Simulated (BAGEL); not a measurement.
# SiNH5 (SMILES [SiH3]N): HF/STO-3G (density fitting with cc-pvqz-jkfit)

Aim: the energy change on altering one bond length of SiNH5 at HF/STO-3G (density fitting with cc-pvqz-jkfit), from 2 runs. 

Program for the calculation: BAGEL 1.2.2.

1 further run of the same task is left out (set aside as unsound or not needed).

## Step 1: The molecule

SiNH5: 7 atoms, total charge 0, spin state singlet. SMILES: `[SiH3]N`. Geometry: relaxed at PBE0-D4/def2-TZVP.

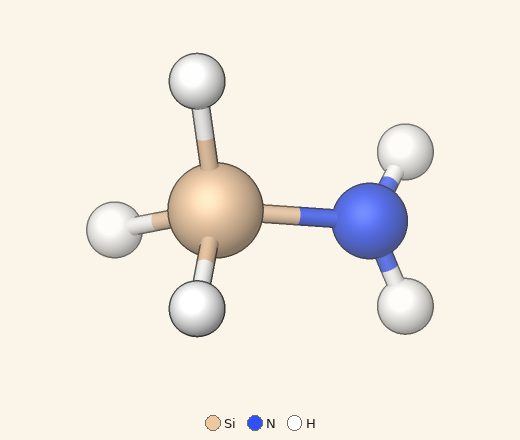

The structure, seen from a chosen angle (silicon light orange, nitrogen blue, hydrogen white).

## Step 2: The energy at HF/STO-3G (density fitting with cc-pvqz-jkfit)

File hf.json:

```json
{ "bagel" : [

{
  "title" : "molecule",
  "basis" : "sto-3g",
  "df_basis" : "cc-pvqz-jkfit",
  "angstrom" : true,
  "geometry" : [
    { "atom" : "Si", "xyz" : [   -0.413010,   -0.292700,   -0.422350 ] },
    { "atom" : "N", "xyz" : [    0.611760,    0.348670,    0.801280 ] },
    { "atom" : "H", "xyz" : [   -0.018320,   -1.706330,   -0.653330 ] },
    { "atom" : "H", "xyz" : [   -1.813170,   -0.217090,    0.068940 ] },
    { "atom" : "H", "xyz" : [   -0.367930,    0.402730,   -1.743970 ] },
    { "atom" : "H", "xyz" : [    0.391580,    1.238230,    1.219480 ] },
    { "atom" : "H", "xyz" : [    1.609100,    0.226510,    0.729930 ] }
  ]
},
{ "title" : "hf" },
{ "title" : "print", "file" : "orbitals.molden", "orbitals" : true }

]}
```

On the command line:

```sh
BAGEL_NUM_THREADS=1 BAGEL hf.json > hf.out
```

What it wrote:

```text
* using 1 threads per process

  ===============================================================
  ===============================================================

  *** Geometry ***

  { "atom" : "Si", "xyz" : [     -0.780476,     -0.553123,     -0.798126 ] },
  { "atom" : "N", "xyz" : [      1.156059,      0.658891,      1.514200 ] },
  { "atom" : "H", "xyz" : [     -0.034620,     -3.224496,     -1.234615 ] },
  { "atom" : "H", "xyz" : [     -3.426395,     -0.410241,      0.130278 ] },
  { "atom" : "H", "xyz" : [     -0.695287,      0.761049,     -3.295626 ] },
  { "atom" : "H", "xyz" : [      0.739979,      2.339916,      2.304483 ] },
  { "atom" : "H", "xyz" : [      3.040758,      0.428042,      1.379368 ] },

  Number of auxiliary basis functions:      509

  Since a DF basis is specified, we compute 2- and 3-index integrals:
    o Being stored without compression. Storage requirement is 0.001 GB

  Number of basis functions:       19
  Number of electrons      :       26

    * METHOD: MOLECULE                             0.21

  *** RHF ***

  === Nuclear Repulsion ===
    64.8398447588

      * DIIS with orbital gradients will be used.

  === RHF iteration (sto-3g) ===
      0       -342.22116906          0.01376390           0.01
      1       -342.24439415          0.00300290           0.01
      2       -342.24577392          0.00067217           0.01
      3       -342.24588306          0.00008662           0.01
      4       -342.24588588          0.00002533           0.01
      5       -342.24588614          0.00000238           0.01
      6       -342.24588614          0.00000061           0.01
      7       -342.24588614          0.00000013           0.01
      8       -342.24588614          0.00000002           0.01
      9       -342.24588614          0.00000000           0.01
    * SCF iteration converged.

    * Permanent dipole moment:
           (   -0.167784,    -0.287405,     0.176743) a.u.

    * METHOD: HF                                   0.16

    * METHOD: PRINT                                0.00

  ===============================================================
```

It took 0.97 s on 1 thread of AMD EPYC 7R43 (Zen 3), shared host; peak memory 0.081 GiB.

## Step 3: The distorted shape

File calc.json:

```json
{ "bagel": [

{
  "title": "molecule",
  "basis": "sto-3g",
  "df_basis": "cc-pvqz-jkfit",
  "angstrom": true,
  "geometry": [
    { "atom": "Si", "xyz": [      -0.236860,      -1.004374,      -0.756922 ] },
    { "atom": "N", "xyz": [       0.787910,      -0.363004,       0.466708 ] },
    { "atom": "H", "xyz": [       0.157830,      -2.418004,      -0.987902 ] },
    { "atom": "H", "xyz": [      -1.637020,      -0.928764,      -0.265632 ] },
    { "atom": "H", "xyz": [      -0.191780,      -0.308944,      -2.078542 ] },
    { "atom": "H", "xyz": [       0.391580,       1.238230,       1.219480 ] },
    { "atom": "H", "xyz": [       1.785250,      -0.485164,       0.395358 ] }
  ]
},

{ "title": "hf" },

{ "title": "print", "file": "orbitals.molden", "orbitals": true }

]}
```

On the command line:

```sh
BAGEL_NUM_THREADS=1 BAGEL calc.json > calc.out
```

What it wrote:

```text
* using 1 threads per process

  ===============================================================
  ===============================================================

  *** Geometry ***

  { "atom" : "Si", "xyz" : [     -0.447601,     -1.897992,     -1.430375 ] },
  { "atom" : "N", "xyz" : [      1.488934,     -0.685978,      0.881950 ] },
  { "atom" : "H", "xyz" : [      0.298255,     -4.569365,     -1.866864 ] },
  { "atom" : "H", "xyz" : [     -3.093519,     -1.755110,     -0.501972 ] },
  { "atom" : "H", "xyz" : [     -0.362412,     -0.583820,     -3.927875 ] },
  { "atom" : "H", "xyz" : [      0.739979,      2.339916,      2.304483 ] },
  { "atom" : "H", "xyz" : [      3.373634,     -0.916827,      0.747118 ] },

  Number of auxiliary basis functions:      509

  Since a DF basis is specified, we compute 2- and 3-index integrals:
    o Being stored without compression. Storage requirement is 0.001 GB

  Number of basis functions:       19
  Number of electrons      :       26

    * METHOD: MOLECULE                             0.23

  *** RHF ***

  === Nuclear Repulsion ===
    62.3540150316

      * DIIS with orbital gradients will be used.

  === RHF iteration (sto-3g) ===
      0       -341.97377324          0.02055498           0.01
      1       -342.00841267          0.01113703           0.01
      2       -342.02160659          0.00156741           0.01
      3       -342.02221872          0.00056142           0.01
      4       -342.02236767          0.00034566           0.01
      5       -342.02245538          0.00010205           0.01
      6       -342.02246138          0.00002894           0.01
      7       -342.02246178          0.00000283           0.01
      8       -342.02246179          0.00000086           0.01
      9       -342.02246179          0.00000020           0.01
     10       -342.02246179          0.00000007           0.01
     11       -342.02246179          0.00000003           0.01
     12       -342.02246179          0.00000001           0.01
     13       -342.02246179          0.00000001           0.01
    * SCF iteration converged.

    * Permanent dipole moment:
           (   -0.191765,    -0.115677,     0.300957) a.u.

    * METHOD: HF                                   0.20

    * METHOD: PRINT                                0.00

  ===============================================================
```

Run time: 0.97 s. Hardware: 1 thread of AMD EPYC 7R43 (Zen 3), shared host; peak memory 0.081 GiB.

## Step 4: Outcome

At HF/STO-3G (density fitting with cc-pvqz-jkfit):

```
                                                         quantity          value
                                        first shape: total energy  -342.24589 Eh
                                       first shape: dipole moment         0.96 D
                                         first shape: HOMO energy       -8.14 eV
                                         first shape: LUMO energy       13.69 eV
                                       first shape: HOMO–LUMO gap       21.83 eV
                                    distorted shape: total energy  -342.02246 Eh
                                   distorted shape: dipole moment         0.95 D
                                     distorted shape: HOMO energy       -7.71 eV
                                     distorted shape: LUMO energy        5.43 eV
                                   distorted shape: HOMO–LUMO gap       13.14 eV
energy change with the N2–H6 bond stretched from 1.007 to 1.813 Å       6.080 eV
```

In words: With the N2–H6 bond stretched from 1.007 to 1.813 Å the energy rises by 6.08 eV (140 kcal/mol). The first shape isn't relaxed at this level, so the change isn't measured from a minimum. A restricted reference can't describe the breaking bond well at this length. The minimal basis adds a large error of its own.
